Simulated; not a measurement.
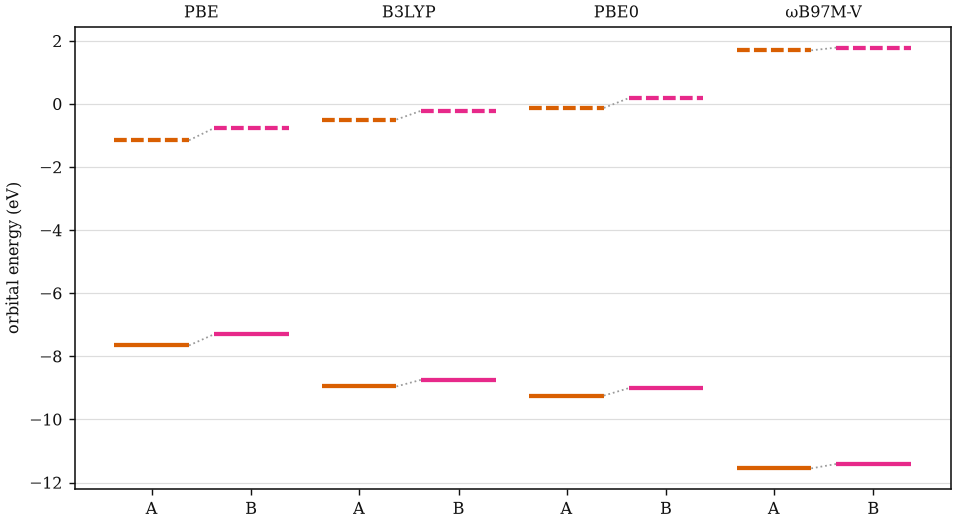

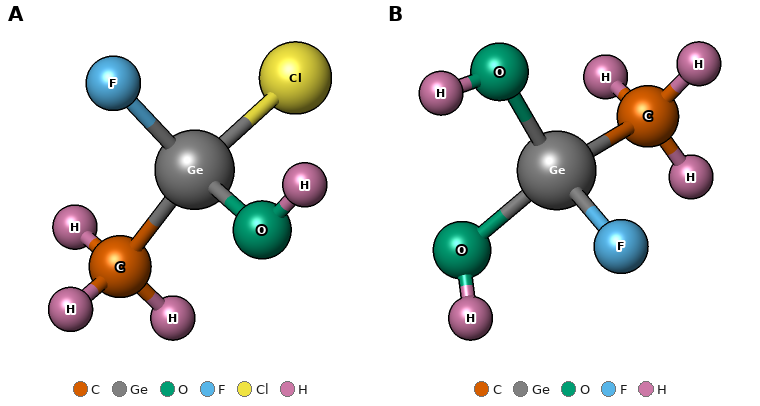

One change: A, CH₄ClFGeO (SMILES [CH3][Ge@]([OH])([F])[Cl]), becomes B, CH₅FGeO₂ (SMILES [CH3][Ge]([OH])([OH])[F]). Cl on Ge is replaced by OH. HOMO (solid) and LUMO (dashed) computed in def2-TZVPP at PBE0-D4/def2-TZVP geometries, both minima by their frequencies, gas phase. Empty levels above zero depend strongly on the basis.

Question: What does the change do to HOMO and LUMO?

Answer: PBE: the HOMO rises by 0.35 eV, the LUMO rises by 0.39 eV, and the separation goes from 6.50 to 6.54 eV. B3LYP: the HOMO rises by 0.21 eV, the LUMO rises by 0.28 eV, and the separation goes from 8.46 to 8.53 eV. PBE0: the HOMO rises by 0.24 eV, the LUMO rises by 0.31 eV, and the separation goes from 9.12 to 9.19 eV. ωB97M-V: the HOMO rises by 0.14 eV, the LUMO rises by 0.08 eV, and the separation goes from 13.25 to 13.20 eV.

Question: Do the functionals agree on the effect?

Answer: They agree on the direction for both levels; the HOMO shift lies between 0.14 and 0.35 eV and the LUMO shift between 0.08 and 0.39 eV, while the separations themselves differ by up to 6.7 eV between functionals.
